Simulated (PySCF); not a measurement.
## Run report: C$_{3}$H$_{6}$B$_{2}$O, NMR shielding calculation

C$_{3}$H$_{6}$B$_{2}$O, SMILES BOBC#CC, computed with GIAO BLYP/pcSseg-2 NMR shielding, non-relativistic, gas phase (PySCF 2.14.0).

The geometry comes from this level: PBE0-D3(BJ)/def2-SVP. Figures and captions count atoms from 1; the log counts them from 0 in places.

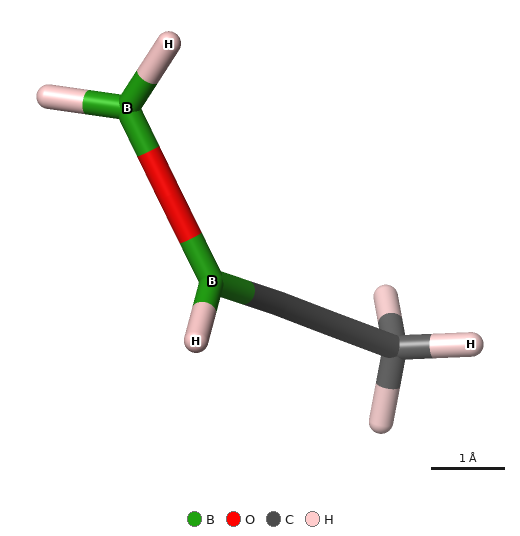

*The structure (stick view, seen at a tilt).*

**Summary**

```json
{"quantity": "outcome", "value": "converged"}
{"quantity": "total energy", "value": "−242.883364 hartree"}
{"quantity": "HOMO", "value": "−6.38 eV"}
{"quantity": "LUMO", "value": "−2.01 eV"}
{"quantity": "dipole moment", "value": "2.11 D"}
{"quantity": "isotropic shielding, B", "value": "49.8 to 63.5 ppm"}
{"quantity": "isotropic shielding, O", "value": "−28.0 ppm"}
{"quantity": "isotropic shielding, C", "value": "58.7 to 169.1 ppm"}
{"quantity": "isotropic shielding, H", "value": "25.9 to 29.3 ppm"}
{"quantity": "hardware", "value": "1 CPU thread, shared host"}
{"quantity": "wall time", "value": "47 s"}
{"quantity": "peak memory", "value": "0.93 GiB"}
```

**The input**
```
{"job": {"kind": "nmr", "xc": "BLYP", "basis": "pcSseg-2", "pop": false}, "charge": 0, "multiplicity": 1}
B      3.108940     0.469836     0.597054
O      2.095686    -0.047141    -0.094645
B      1.055899    -0.564348    -0.766958
C     -0.370571    -0.321493    -0.292220
C     -1.527260    -0.150445     0.057082
C     -2.899806     0.060066     0.473283
H      3.511163     1.574165     0.306272
H      3.593967    -0.185616     1.492289
H      1.293532    -1.222559    -1.753941
H     -3.487240    -0.866953     0.382956
H     -3.380268     0.822083    -0.160846
H     -2.955703     0.404845     1.517414
```

The first line tells a small driver script what to run in PySCF; the rest is the geometry in Å.

Launch command:
```bash
OMP_NUM_THREADS=1 python <driver script> task.json out
```

**What the program printed**
```
coarse grid: 10240 points
cycle   1  E = -242.7069580233  dE =  4.933e-01  |g| = 8.963e-01  |ddm| = 2.461e+00
cycle   2  E = -241.8535953677  dE =  8.534e-01  |g| = 2.144e+00  |ddm| = 2.006e+00
cycle   3  E = -242.8093866759  dE = -9.558e-01  |g| = 4.753e-01  |ddm| = 1.471e+00
cycle   4  E = -242.8560030341  dE = -4.662e-02  |g| = 2.102e-01  |ddm| = 4.960e-01
cycle   5  E = -242.8594723471  dE = -3.469e-03  |g| = 1.849e-01  |ddm| = 2.591e-01
cycle   6  E = -242.8678315524  dE = -8.359e-03  |g| = 2.180e-02  |ddm| = 1.602e-01
cycle   7  E = -242.8679542435  dE = -1.227e-04  |g| = 7.545e-03  |ddm| = 3.104e-02
cycle   8  E = -242.8679683247  dE = -1.408e-05  |g| = 1.733e-03  |ddm| = 6.915e-03
cycle   9  E = -242.8679690290  dE = -7.043e-07  |g| = 3.203e-04  |ddm| = 2.017e-03
final grid: 99480 points
cycle  10  E = -242.8833532987  dE = -1.334e-04  |g| = 6.428e-03  |ddm| = 8.647e-02
cycle  11  E = -242.8833417752  dE =  1.152e-05  |g| = 9.016e-03  |ddm| = 1.776e-02
cycle  12  E = -242.8833619173  dE = -2.014e-05  |g| = 2.810e-03  |ddm| = 9.384e-03
cycle  13  E = -242.8833637881  dE = -1.871e-06  |g| = 9.847e-04  |ddm| = 2.670e-03
cycle  14  E = -242.8833640189  dE = -2.307e-07  |g| = 2.569e-04  |ddm| = 8.784e-04
cycle  15  E = -242.8833640289  dE = -1.006e-08  |g| = 1.193e-04  |ddm| = 1.825e-04
cycle  16  E = -242.8833640315  dE = -2.618e-09  |g| = 2.281e-05  |ddm| = 8.983e-05
cycle  17  E = -242.8833640317  dE = -1.351e-10  |g| = 7.142e-06  |ddm| = 3.048e-05
```

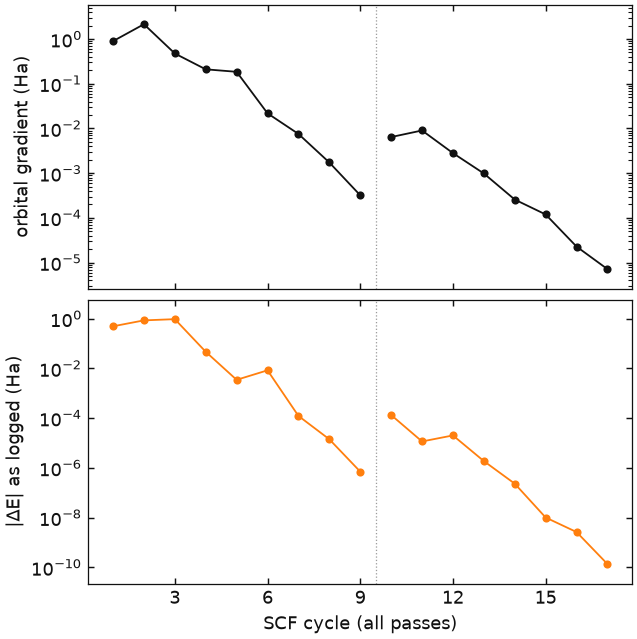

*Convergence of the self-consistent field: orbital gradient and size of the energy change against the SCF cycle. The dotted line marks the change from a coarse to the final integration grid.*

The first 9 cycles use a coarse grid, the final grid takes over at cycle 10, and the field converges after 17 cycles in all.

```
converged SCF energy = -242.8833640317

GIAO shielding tensors (ppm)
atom      isotropic    diamagn.    paramagn.     s11        s22        s33       span
  0 B       49.786     192.472    -142.686      4.607     46.814     97.937     93.331
  1 O      -28.026     399.931    -427.956   -166.203     21.887     60.239    226.442
  2 B       63.538     194.620    -131.081     29.156     61.199    100.259     71.103
  3 C       82.886     266.423    -183.537     -6.605     -4.304    259.568    266.173
  4 C       58.727     267.377    -208.649    -32.506     -6.153    214.841    247.347
  5 C      169.105     236.268     -67.162    159.542    160.897    186.878     27.335
  6 H       25.911      29.297      -3.386     25.444     25.734     26.554      1.110
  7 H       25.917      29.118      -3.201     25.439     25.716     26.596      1.157
  8 H       26.363      28.532      -2.169     24.454     25.659     28.976      4.522
  9 H       29.206      28.158       1.048     24.854     27.655     35.109     10.255
 10 H       29.220      28.453       0.767     25.002     27.610     35.048     10.046
 11 H       29.278      28.999       0.279     24.712     27.775     35.346     10.634
```

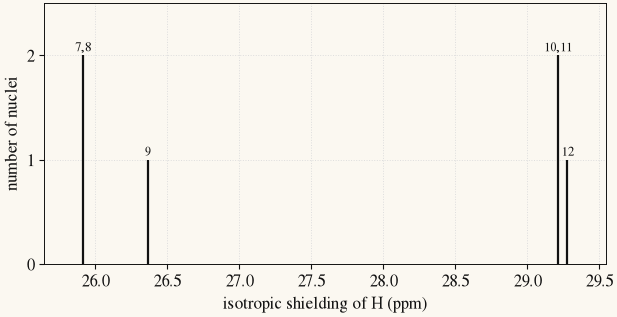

*Isotropic shieldings of the hydrogen nuclei in this fixed geometry, labelled by atom number; shielding grows to the right, so chemical shift grows to the left.*

The least shielded is H7 (25.9 ppm), the most shielded H12 (29.3 ppm).

Hardware used: one thread of Arm Neoverse V2. The machine was shared with other jobs.
